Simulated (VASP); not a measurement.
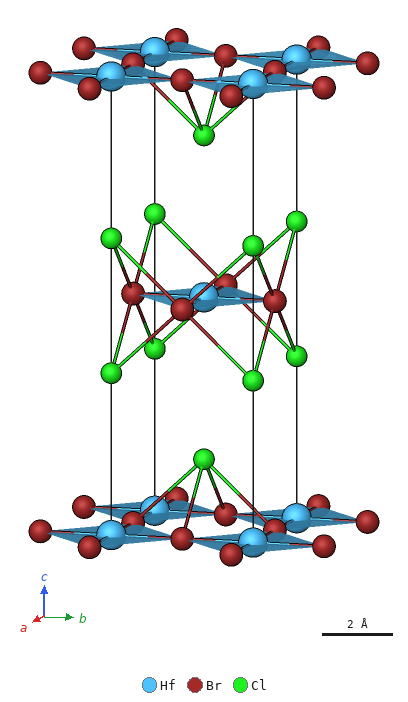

The structure as given in the input (polyhedral view of the cell 2 times as large as that of the calculation, set on its symmetry axes, seen slightly off an axis; polyhedra are completed across the faces of the cell). An atom can appear more than once, as a periodic image.

## Run report: HfBr$_{2}$Cl$_{2}$, geometry relaxation (part 1 of 5)

HfBr$_{2}$Cl$_{2}$ (I4/mmm, 5 atoms in the cell), computed with Kohn-Sham DFT of a periodic cell, PBE, VASP PAW PBE potentials, recommended, no spin polarisation (VASP 6.6.1).

The structure was made by swapping elements on the sites of another compound; it need not be a known phase. The run did not end well.

### INCAR
```
SYSTEM = HfBr2Cl2
PREC     = Normal         ! precision mode
ENCUT    = 520            ! plane-wave cutoff, eV
EDIFF    = 1E-4           ! SCF threshold, eV
ISMEAR   = 0              ! smearing method
SIGMA    = 0.15           ! smearing width, eV
LREAL    = .FALSE.        ! projectors in reciprocal space
LASPH    = .TRUE.         ! aspherical terms in the spheres
NELM     = 60             ! most SCF steps
ALGO     = Fast           ! electronic algorithm
ISIF     = 3              ! what is computed and relaxed
LWAVE    = .FALSE.        ! write WAVECAR
LCHARG   = .FALSE.        ! write CHGCAR
GGA      = PE             ! functional
IBRION   = 2              ! ionic algorithm
NSW      = 24             ! ionic steps
EDIFFG   = -0.08          ! ionic threshold
```

### KPOINTS
```
regular mesh
0
G
  5 5 5
  0 0 0
```

### POSCAR
```
HfBr2Cl2
1.0
   -2.1465053400      2.1465053400      6.7374120200
    2.1465053400     -2.1465053400      6.7374120200
    2.1465053400      2.1465053400     -6.7374120200
Hf Br Cl
1 2 2
Direct
    0.0000000000      0.0000000000      0.0000000000
    0.5000000000      0.0000000000      0.5000000000
    0.0000000000      0.5000000000      0.5000000000
    0.3529999900      0.3529999900      0.0000000000
    0.6470000100      0.6470000100      0.0000000000
```

Machine: 1 thread of Intel Xeon (Sapphire Rapids), 288 GiB of memory available, shared host.

Launch command:
```bash
cat potpaw_PBE.64/Hf_pv/POTCAR potpaw_PBE.64/Br/POTCAR potpaw_PBE.64/Cl/POTCAR > POTCAR
mpirun -np 1 vasp_std > vasp.out
```

### OSZICAR
```
N       E                     dE             d eps       ncg     rms          rms(c)
DAV:   1     0.281824650137E+03    0.28182E+03   -0.18488E+04   844   0.146E+03
DAV:   2     0.824483796591E+01   -0.27358E+03   -0.26767E+03  1156   0.307E+02
DAV:   3    -0.126605318057E+02   -0.20905E+02   -0.20766E+02  1024   0.821E+01
DAV:   4    -0.129916725294E+02   -0.33114E+00   -0.33081E+00  1001   0.120E+01
DAV:   5    -0.129984841466E+02   -0.68116E-02   -0.68112E-02  1043   0.162E+00    0.989E+01
RMM:   6    -0.106588415938E+02    0.23396E+01   -0.37103E+00   828   0.843E+00    0.635E+01
RMM:   7    -0.106566871299E+02    0.21545E-02   -0.12956E+00   834   0.560E+00    0.298E+00
RMM:   8    -0.107675960944E+02   -0.11091E+00   -0.76033E-01   828   0.402E+00    0.216E+00
RMM:   9    -0.105183952107E+02    0.24920E+00   -0.16928E-01   828   0.209E+00    0.810E-01
RMM:  10    -0.105245922475E+02   -0.61970E-02   -0.13217E-01   828   0.151E+00    0.128E+00
RMM:  11    -0.105106841047E+02    0.13908E-01   -0.17882E-02   828   0.739E-01    0.306E-01
RMM:  12    -0.105113926659E+02   -0.70856E-03   -0.30558E-03   828   0.235E-01    0.206E-01
RMM:  13    -0.105111271004E+02    0.26557E-03   -0.47005E-04   600   0.104E-01    0.110E-01
RMM:  14    -0.105108841371E+02    0.24296E-03   -0.27883E-04   552   0.809E-02    0.129E-02
RMM:  15    -0.105108889279E+02   -0.47908E-05   -0.29927E-05   462   0.326E-02
   1 F= -.10510889E+02 E0= -.10498990E+02  d E =-.105109E+02
       N       E                     dE             d eps       ncg     rms          rms(c)
DAV:   1    -0.118457875614E+03   -0.10795E+03   -0.28892E+03   905   0.274E+02    0.108E+02
RMM:   2    -0.569358709542E+02    0.61522E+02   -0.17997E+02   828   0.849E+01    0.693E+01
RMM:   3    -0.401221049284E+02    0.16814E+02   -0.92929E+01   858   0.465E+01    0.407E+01
RMM:   4    -0.183432734529E+02    0.21779E+02   -0.35630E+01   925   0.260E+01    0.214E+01
RMM:   5    -0.166795285655E+02    0.16637E+01   -0.14044E+01   956   0.138E+01    0.120E+01
RMM:   6    -0.136039771009E+02    0.30756E+01   -0.39496E+00   899   0.789E+00    0.529E+00
RMM:   7    -0.148767352585E+02   -0.12728E+01   -0.17567E+00   959   0.511E+00    0.149E+01
RMM:   8    -0.173817516461E+02   -0.25050E+01   -0.67421E-01  1168   0.279E+00    0.227E+01
RMM:   9    -0.176733431667E+02   -0.29159E+00   -0.23381E-01  1219   0.134E+00    0.227E+01
RMM:  10    -0.176226086034E+02    0.50735E-01   -0.94899E-02  1277   0.705E-01    0.227E+01
RMM:  11    -0.143622846630E+02    0.32603E+01   -0.40583E-01  1456   0.249E+00    0.111E+01
RMM:  12    -0.138632853576E+02    0.49900E+00   -0.32040E-01  1389   0.188E+00    0.395E+00
RMM:  13    -0.142214827731E+02   -0.35820E+00   -0.15825E-01  1379   0.158E+00    0.481E+00
RMM:  14    -0.143046886581E+02   -0.83206E-01   -0.68718E-02  1145   0.989E-01    0.482E+00
RMM:  15    -0.141638762997E+02    0.14081E+00   -0.15247E-01  1292   0.167E+00    0.423E+00
RMM:  16    -0.140041346879E+02    0.15974E+00   -0.55752E-02  1134   0.857E-01    0.381E+00
RMM:  17    -0.138568668309E+02    0.14727E+00   -0.36602E-02  1088   0.475E-01    0.324E+00
RMM:  18    -0.137308481729E+02    0.12602E+00   -0.49894E-02  1151   0.553E-01    0.207E+00
RMM:  19    -0.137343515676E+02   -0.35034E-02   -0.40443E-02  1055   0.304E-01    0.208E+00
RMM:  20    -0.137386558328E+02   -0.43043E-02   -0.33858E-02   792   0.182E-01    0.210E+00
RMM:  21    -0.137387520566E+02   -0.96224E-04   -0.24566E-02  1005   0.322E-01    0.210E+00
RMM:  22    -0.137130472922E+02    0.25705E-01   -0.38225E-02  1323   0.534E-01    0.164E+00
RMM:  23    -0.137008695570E+02    0.12178E-01   -0.43905E-02  1343   0.550E-01    0.119E+00
RMM:  24    -0.137043439641E+02   -0.34744E-02   -0.35475E-02  1095   0.272E-01    0.116E+00
RMM:  25    -0.137059737256E+02   -0.16298E-02   -0.24658E-02  1255   0.349E-01    0.109E+00
RMM:  26    -0.137078231537E+02   -0.18494E-02   -0.28014E-02  1200   0.332E-01    0.986E-01
RMM:  27    -0.137162549470E+02   -0.84318E-02   -0.28785E-02  1014   0.227E-01    0.121E+00
RMM:  28    -0.137104122786E+02    0.58427E-02   -0.90412E-03   790   0.178E-01    0.847E-01
RMM:  29    -0.137084952376E+02    0.19170E-02   -0.12424E-02   862   0.168E-01    0.629E-01
RMM:  30    -0.137094433856E+02   -0.94815E-03   -0.92616E-03   569   0.126E-01    0.637E-01
RMM:  31    -0.137105056086E+02   -0.10622E-02   -0.11868E-02   527   0.114E-01    0.604E-01
RMM:  32    -0.137116808744E+02   -0.11753E-02   -0.88942E-03   513   0.940E-02    0.604E-01
RMM:  33    -0.137123549368E+02   -0.67406E-03   -0.10656E-02   883   0.206E-01    0.490E-01
RMM:  34    -0.137133799249E+02   -0.10250E-02   -0.80068E-03   756   0.170E-01    0.524E-01
RMM:  35    -0.137143023391E+02   -0.92241E-03   -0.94451E-03   547   0.938E-02    0.472E-01
RMM:  36    -0.137157648979E+02   -0.14626E-02   -0.86083E-03   594   0.115E-01    0.470E-01
RMM:  37    -0.137162393782E+02   -0.47448E-03   -0.88882E-03   550   0.858E-02    0.399E-01
RMM:  38    -0.137166729311E+02   -0.43355E-03   -0.87847E-03   545   0.900E-02    0.307E-01
RMM:  39    -0.137172424031E+02   -0.56947E-03   -0.81787E-03   544   0.858E-02    0.229E-01
RMM:  40    -0.137177176871E+02   -0.47528E-03   -0.77111E-03   567   0.878E-02    0.125E-01
RMM:  41    -0.137184443840E+02   -0.72670E-03   -0.77150E-03   465   0.752E-02    0.780E-02
RMM:  42    -0.137191354893E+02   -0.69111E-03   -0.73022E-03   500   0.668E-02    0.445E-02
RMM:  43    -0.137198940714E+02   -0.75858E-03   -0.75792E-03   439   0.585E-02    0.338E-02
RMM:  44    -0.137206170308E+02   -0.72296E-03   -0.71938E-03   259   0.493E-02    0.409E-02
RMM:  45    -0.137213386234E+02   -0.72159E-03   -0.71846E-03   203   0.469E-02    0.485E-02
RMM:  46    -0.137219743171E+02   -0.63569E-03   -0.63432E-03   201   0.466E-02    0.607E-02
RMM:  47    -0.137225287561E+02   -0.55444E-03   -0.56478E-03   331   0.477E-02    0.576E-02
RMM:  48    -0.137230652964E+02   -0.53654E-03   -0.53692E-03   224   0.443E-02    0.698E-02
RMM:  49    -0.137235705837E+02   -0.50529E-03   -0.50919E-03   215   0.438E-02    0.756E-02
RMM:  50    -0.137240551770E+02   -0.48459E-03   -0.48651E-03   176   0.432E-02    0.855E-02
RMM:  51    -0.137245213744E+02   -0.46620E-03   -0.46228E-03   181   0.420E-02    0.968E-02
RMM:  52    -0.137249583294E+02   -0.43695E-03   -0.44734E-03   309   0.449E-02    0.983E-02
RMM:  53    -0.137253835849E+02   -0.42526E-03   -0.42153E-03   187   0.410E-02    0.110E-01
RMM:  54    -0.137257879627E+02   -0.40438E-03   -0.40503E-03   172   0.403E-02    0.120E-01
RMM:  55    -0.137261796877E+02   -0.39173E-03   -0.39271E-03   168   0.395E-02    0.128E-01
RMM:  56    -0.137265622947E+02   -0.38261E-03   -0.38727E-03   171   0.394E-02    0.139E-01
RMM:  57    -0.137269058623E+02   -0.34357E-03   -0.35016E-03   173   0.387E-02    0.143E-01
RMM:  58    -0.137272309436E+02   -0.32508E-03   -0.32437E-03   151   0.380E-02    0.151E-01
RMM:  59    -0.137275694148E+02   -0.33847E-03   -0.33793E-03   153   0.372E-02    0.158E-01
RMM:  60    -0.137278667285E+02   -0.29731E-03   -0.30169E-03   161   0.372E-02
   2 F= -.13727867E+02 E0= -.13634473E+02  d E =-.321698E+01
       N       E                     dE             d eps       ncg     rms          rms(c)
DAV:   1    -0.580803634073E+02   -0.44353E+02   -0.11605E+03   828   0.214E+02    0.764E+01
RMM:   2    -0.310525274952E+02    0.27028E+02   -0.96395E+01   848   0.462E+01    0.190E+01
RMM:   3    -0.212590312316E+02    0.97935E+01   -0.23998E+01   835   0.292E+01    0.200E+01
RMM:   4    -0.184102914758E+02    0.28487E+01   -0.51127E+00   851   0.138E+01    0.163E+01
RMM:   5    -0.232084348222E+02   -0.47981E+01   -0.15057E+01   941   0.157E+01    0.200E+01
RMM:   6    -0.173675378062E+02    0.58409E+01   -0.22060E+00   844   0.735E+00    0.452E+00
RMM:   7    -0.176832882951E+02   -0.31575E+00   -0.81641E-01   869   0.525E+00    0.574E+00
RMM:   8    -0.173317467885E+02    0.35154E+00   -0.40774E-01   940   0.293E+00    0.120E+00
RMM:   9    -0.173968768550E+02   -0.65130E-01   -0.13330E-01  1025   0.156E+00    0.198E+00
RMM:  10    -0.173371355598E+02    0.59741E-01   -0.35068E-02   878   0.784E-01    0.108E+00
RMM:  11    -0.173273736146E+02    0.97619E-02   -0.57337E-02   995   0.874E-01    0.745E-01
RMM:  12    -0.173218286260E+02    0.55450E-02   -0.12939E-02   889   0.455E-01    0.245E-01
RMM:  13    -0.173227899617E+02   -0.96134E-03   -0.80175E-03   825   0.217E-01    0.245E-01
RMM:  14    -0.173227606980E+02    0.29264E-04   -0.23710E-03   655   0.114E-01    0.226E-01
RMM:  15    -0.173220622137E+02    0.69848E-03   -0.18801E-03   593   0.795E-02    0.107E-01
RMM:  16    -0.173220688818E+02   -0.66681E-05   -0.11285E-03   540   0.498E-02    0.826E-02
RMM:  17    -0.173220450975E+02    0.23784E-04   -0.63695E-04   523   0.406E-02
   3 F= -.17322045E+02 E0= -.17295289E+02  d E =-.681116E+01
       N       E                     dE             d eps       ncg     rms          rms(c)
DAV:   1    -0.174157455744E+02   -0.93677E-01   -0.15936E+00   884   0.725E+00    0.269E+00
RMM:   2    -0.174791396689E+02   -0.63394E-01   -0.25401E-01   853   0.229E+00    0.178E+00
RMM:   3    -0.173557674262E+02    0.12337E+00   -0.48290E-02   828   0.115E+00    0.680E-01
RMM:   4    -0.173514104938E+02    0.43569E-02   -0.24186E-02   852   0.810E-01    0.527E-01
RMM:   5    -0.173496929467E+02    0.17175E-02   -0.55271E-03   887   0.406E-01    0.262E-01
RMM:   6    -0.173520687053E+02   -0.23758E-02   -0.22473E-03   861   0.234E-01    0.346E-01
RMM:   7    -0.173498509152E+02    0.22178E-02   -0.10266E-03   849   0.151E-01    0.576E-02
RMM:   8    -0.173497866699E+02    0.64245E-04   -0.17675E-04   500   0.652E-02
   4 F= -.17349787E+02 E0= -.17323823E+02  d E =-.683890E+01
       N       E                     dE             d eps       ncg     rms          rms(c)
DAV:   1    -0.174850274334E+02   -0.13518E+00   -0.30258E+00   828   0.101E+01    0.386E+00
RMM:   2    -0.175649357849E+02   -0.79908E-01   -0.46954E-01   849   0.314E+00    0.216E+00
RMM:   3    -0.173720267642E+02    0.19291E+00   -0.84751E-02   828   0.154E+00    0.958E-01
RMM:   4    -0.173674556006E+02    0.45712E-02   -0.48598E-02   851   0.114E+00    0.849E-01
RMM:   5    -0.173614107102E+02    0.60449E-02   -0.10729E-02   869   0.565E-01    0.392E-01
RMM:   6    -0.173649652999E+02   -0.35546E-02   -0.45321E-03   859   0.341E-01    0.483E-01
RMM:   7    -0.173613907231E+02    0.35746E-02   -0.20180E-03   881   0.218E-01    0.880E-02
RMM:   8    -0.173612175710E+02    0.17315E-03   -0.28262E-04   562   0.867E-02    0.481E-02
RMM:   9    -0.173612316277E+02   -0.14057E-04   -0.11589E-04   464   0.469E-02
   5 F= -.17361232E+02 E0= -.17337163E+02  d E =-.685034E+01
       N       E                     dE             d eps       ncg     rms          rms(c)
DAV:   1    -0.173719566017E+02   -0.10739E-01   -0.25705E-01   912   0.292E+00    0.116E+00
RMM:   2    -0.173842681079E+02   -0.12312E-01   -0.35477E-02   852   0.879E-01    0.109E+00
RMM:   3    -0.173638613293E+02    0.20407E-01   -0.92737E-03   829   0.481E-01    0.420E-01
RMM:   4    -0.173612905265E+02    0.25708E-02   -0.37972E-03   830   0.332E-01    0.175E-01
RMM:   5    -0.173612786670E+02    0.11860E-04   -0.11974E-03   847   0.184E-01    0.104E-01
RMM:   6    -0.173612719221E+02    0.67448E-05   -0.17484E-04   474   0.773E-02
   6 F= -.17361272E+02 E0= -.17336686E+02  d E =-.685038E+01
       N       E                     dE             d eps       ncg     rms          rms(c)
DAV:   1    -0.173770089958E+02   -0.15730E-01   -0.16007E+00   828   0.526E+00    0.552E-01
RMM:   2    -0.173801258243E+02   -0.31168E-02   -0.55536E-02   828   0.127E+00    0.266E-01
RMM:   3    -0.173812114482E+02   -0.10856E-02   -0.11871E-02   796   0.554E-01    0.262E-01
RMM:   4    -0.173796340821E+02    0.15774E-02   -0.22619E-03   854   0.246E-01    0.154E-01
RMM:   5    -0.173793493924E+02    0.28469E-03   -0.16641E-03   749   0.167E-01    0.498E-02
RMM:   6    -0.173793630513E+02   -0.13659E-04   -0.44690E-04   580   0.963E-02
   7 F= -.17379363E+02 E0= -.17354390E+02  d E =-.180911E-01
       N       E                     dE             d eps       ncg     rms          rms(c)
DAV:   1    -0.174116499538E+02   -0.32301E-01   -0.14453E+01   828   0.158E+01    0.172E+00
RMM:   2    -0.174364716151E+02   -0.24822E-01   -0.51067E-01   828   0.381E+00    0.691E-01
RMM:   3    -0.174486974386E+02   -0.12226E-01   -0.11210E-01   829   0.167E+00    0.772E-01
RMM:   4    -0.174353469911E+02    0.13350E-01   -0.20120E-02   855   0.721E-01    0.508E-01
RMM:   5    -0.174331654675E+02    0.21815E-02   -0.13841E-02   852   0.486E-01    0.216E-01
RMM:   6    -0.174329007351E+02    0.26473E-03   -0.48668E-03   808   0.313E-01    0.826E-02
RMM:   7    -0.174327209012E+02    0.17983E-03   -0.12705E-03   703   0.169E-01    0.619E-02
RMM:   8    -0.174327866099E+02   -0.65709E-04   -0.48608E-04   598   0.876E-02
   8 F= -.17432787E+02 E0= -.17407509E+02  d E =-.715147E-01
       N       E                     dE             d eps       ncg     rms          rms(c)
DAV:   1    -0.174478163418E+02   -0.15095E-01   -0.57418E+01   835   0.314E+01    0.413E+00
RMM:   2    -0.175404229000E+02   -0.92607E-01   -0.22185E+00   828   0.773E+00    0.121E+00
RMM:   3    -0.175700743707E+02   -0.29651E-01   -0.44771E-01   828   0.335E+00    0.137E+00
RMM:   4    -0.175512478873E+02    0.18826E-01   -0.82222E-02   864   0.141E+00    0.122E+00
RMM:   5    -0.175411125184E+02    0.10135E-01   -0.33251E-02   831   0.837E-01    0.511E-01
RMM:   6    -0.175415451269E+02   -0.43261E-03   -0.35283E-02   874   0.753E-01    0.190E-01
RMM:   7    -0.175404266309E+02    0.11185E-02   -0.62956E-03   830   0.370E-01    0.133E-01
RMM:   8    -0.175406474059E+02   -0.22077E-03   -0.20074E-03   768   0.211E-01    0.499E-02
RMM:   9    -0.175405949323E+02    0.52474E-04   -0.53623E-04   604   0.101E-01
   9 F= -.17540595E+02 E0= -.17513376E+02  d E =-.179323E+00
       N       E                     dE             d eps       ncg     rms          rms(c)
DAV:   1    -0.171941935929E+02    0.34645E+00   -0.22645E+02   842   0.631E+01    0.169E+01
RMM:   2    -0.177729704312E+02   -0.57878E+00   -0.12233E+01   828   0.167E+01    0.427E+00
RMM:   3    -0.178450545614E+02   -0.72084E-01   -0.17929E+00   831   0.700E+00    0.507E+00
RMM:   4    -0.178864998243E+02   -0.41445E-01   -0.51132E-01   897   0.324E+00    0.437E+00
RMM:   5    -0.178090096042E+02    0.77490E-01   -0.14323E-01   828   0.193E+00    0.200E+00
RMM:   6    -0.178099611948E+02   -0.95159E-03   -0.10996E-01   858   0.145E+00    0.517E-01
RMM:   7    -0.178093303898E+02    0.63081E-03   -0.11768E-02   877   0.668E-01    0.372E-01
RMM:   8    -0.178099076345E+02   -0.57724E-03   -0.74383E-03   888   0.425E-01    0.117E-01
RMM:   9    -0.178097743232E+02    0.13331E-03   -0.20848E-03   816   0.210E-01    0.430E-02
RMM:  10    -0.178098531281E+02   -0.78805E-04   -0.67723E-04   668   0.105E-01
  10 F= -.17809853E+02 E0= -.17778307E+02  d E =-.448581E+00
       N       E                     dE             d eps       ncg     rms          rms(c)
DAV:   1    -0.140010187882E+02    0.38088E+01   -0.83753E+02   898   0.126E+02    0.114E+02
RMM:   2    -0.187076305977E+02   -0.47066E+01   -0.81300E+01   829   0.388E+01    0.189E+01
RMM:   3    -0.191942925203E+02   -0.48666E+00   -0.12737E+01   833   0.171E+01    0.359E+01
RMM:   4    -0.190729491247E+02    0.12134E+00   -0.21133E+00   856   0.743E+00    0.216E+01
RMM:   5    -0.192601334434E+02   -0.18718E+00   -0.79244E-01   955   0.404E+00    0.189E+01
RMM:   6    -0.190435613105E+02    0.21657E+00   -0.38371E-01   845   0.264E+00    0.451E+00
RMM:   7    -0.190636438468E+02   -0.20083E-01   -0.15593E-01   849   0.175E+00    0.140E+00
RMM:   8    -0.190383989383E+02    0.25245E-01   -0.32459E-02   828   0.893E-01    0.203E+00
RMM:   9    -0.190499544310E+02   -0.11555E-01   -0.25304E-02   857   0.646E-01    0.145E+00
RMM:  10    -0.190338474508E+02    0.16107E-01   -0.20104E-02   887   0.594E-01    0.921E-01
RMM:  11    -0.190338155010E+02    0.31950E-04   -0.20559E-03   918   0.226E-01    0.697E-01
RMM:  12    -0.190322784453E+02    0.15371E-02   -0.17081E-03   649   0.164E-01    0.116E-01
RMM:  13    -0.190324391983E+02   -0.16075E-03   -0.97506E-04   632   0.111E-01    0.128E-01
RMM:  14    -0.190323337397E+02    0.10546E-03   -0.88439E-05   425   0.460E-02    0.920E-02
RMM:  15    -0.190323080219E+02    0.25718E-04   -0.39703E-05   323   0.271E-02
  11 F= -.19032308E+02 E0= -.18997825E+02  d E =-.167104E+01
       N       E                     dE             d eps       ncg     rms          rms(c)
DAV:   1     0.325384101970E+01    0.22286E+02   -0.24466E+03   856   0.222E+02    0.189E+02
RMM:   2    -0.157888333882E+02   -0.19043E+02   -0.36432E+02   962   0.915E+01    0.191E+01
RMM:   3    -0.253379448586E+02   -0.95491E+01   -0.11391E+02   875   0.460E+01    0.633E+01
RMM:   4    -0.249333242609E+02    0.40462E+00   -0.11356E+01   845   0.174E+01    0.577E+01
RMM:   5    -0.229827297402E+02    0.19506E+01   -0.13928E+01   866   0.166E+01    0.142E+01
RMM:   6    -0.227379129215E+02    0.24482E+00   -0.12367E+00   829   0.670E+00    0.966E+00
RMM:   7    -0.227107741698E+02    0.27139E-01   -0.11192E+00   832   0.570E+00    0.401E+00
RMM:   8    -0.227227284498E+02   -0.11954E-01   -0.31189E-01   828   0.307E+00    0.380E+00
RMM:   9    -0.226916965187E+02    0.31032E-01   -0.39257E-02   851   0.120E+00    0.212E+00
RMM:  10    -0.226920651686E+02   -0.36865E-03   -0.12648E-01   880   0.149E+00    0.163E+00
```

Cost: the PBE cell relaxation behind this (5 atoms in its input) lasted 20 min of wall time on one MPI rank of Intel Xeon Platinum 8488C (Sapphire Rapids). The machine was shared with other jobs, which can slow a run.
